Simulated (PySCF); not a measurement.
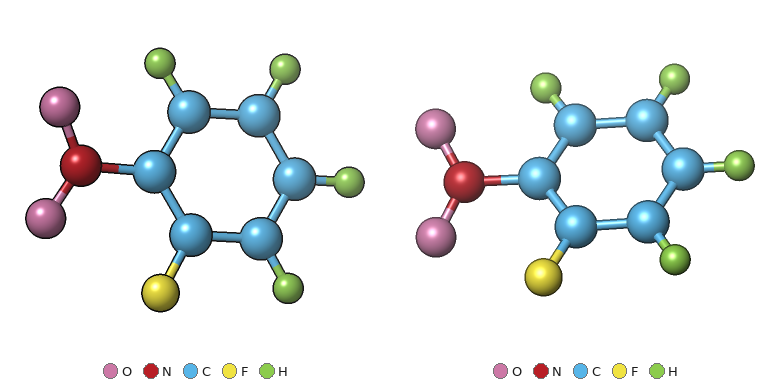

Both panels show the same species.

The computed structure is the end point of a GFN2-xTB optimisation. No frequency run is at hand to confirm it as a minimum.

Question: Count the atoms of each element.

Answer: C₆H₄FNO₂, 14 atoms: 6 carbon, 4 hydrogen, 1 fluorine, 1 nitrogen and 2 oxygen.

Question: Give the symmetry (Schoenflies symbol).

Answer: C1.

Question: Give a SMILES string for it.

Answer: O=[N+]([O-])c1ccccc1F

Question: How many bonds of each kind are drawn?

Answer: 6 C–C, 4 C–H, 2 N–O, 1 C–N, 1 C–F.

Question: Name some functional groups or characteristic bonds that it holds.

Answer: Among them: C–F bond.

The parts below concern this one geometry. Atoms keep their numbers from picture to picture.

## Electronic properties

No frequency run is at hand to confirm it as a minimum. Level of theory: B3LYP/pcJ-1, gas phase (PySCF 2.14.0).

Question: Estimate the LUMO energy (Kohn–Sham orbital).

Answer: −2.75 eV.

Question: What is the dipole moment?

Answer: 5.26 D.

Question: Give the HOMO energy (Kohn–Sham orbital) at this level.

Answer: −7.87 eV.

## Spin–spin coupling

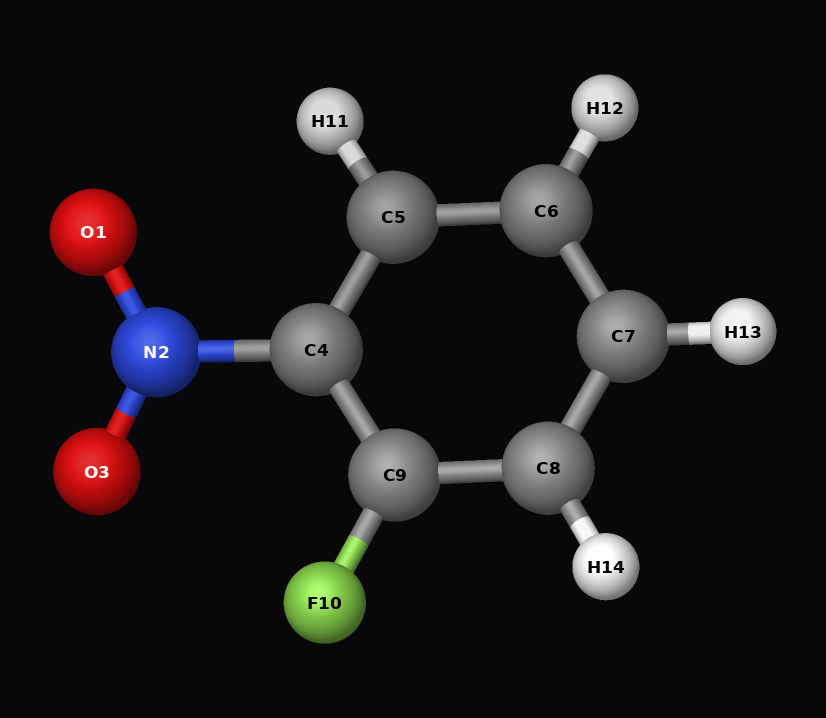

No frequency run is at hand to confirm it as a minimum. Method: B3LYP/pcJ-1 indirect spin-spin coupling, non-relativistic, gas phase (PySCF 2.14.0). Isotopes: 13C, 19F, 1H, 15N, 17O.

Give the spin–spin coupling constants of these pairs, with the number of bonds between them: C9/F10, N2/F10, C5/F10, C7/F10, F10/H14.

| pair | bonds apart | J (Hz) |
| --- | --- | --- |
| C9, F10 | 1 | −337.0 |
| N2, F10 | 3 | 3.1 |
| C5, F10 | 3 | −5.7 |
| C7, F10 | 3 | 6.2 |
| F10, H14 | 3 | 11.0 |

Density functionals are unreliable for couplings to fluorine, so those rows may be far off.

## Quadrupole coupling

No frequency run is at hand to confirm it as a minimum. Electric field gradients from the ground-state density, B3LYP/pcJ-1 (PySCF 2.14.0), non-relativistic apart from any core potentials.

Give the largest field-gradient component, the quadrupole coupling constant and the asymmetry for 17O at O1 (Q = −25.6 mb), 14N at N2 (Q = 20.44 mb), 17O at O3 (Q = −25.6 mb), 2H at H11 (Q = 2.86 mb), 2H at H12 (Q = 2.86 mb), 2H at H13 (Q = 2.86 mb), 2H at H14 (Q = 2.86 mb).

| atom | V_zz (a.u.) | e²qQ/h (MHz) | η |
| --- | --- | --- | --- |
| O1 | −2.307 | 13.88 | 0.59 |
| N2 | −0.186 | −0.895 | 0.39 |
| O3 | −2.415 | 14.53 | 0.50 |
| H11 | 0.308 | 0.207 | 0.06 |
| H12 | 0.318 | 0.213 | 0.08 |
| H13 | 0.315 | 0.212 | 0.06 |
| H14 | 0.317 | 0.213 | 0.08 |

The B3LYP/pcJ-1 indirect spin-spin coupling run behind this (14 atoms in its input) needed 65 s on one thread (processor not recorded).
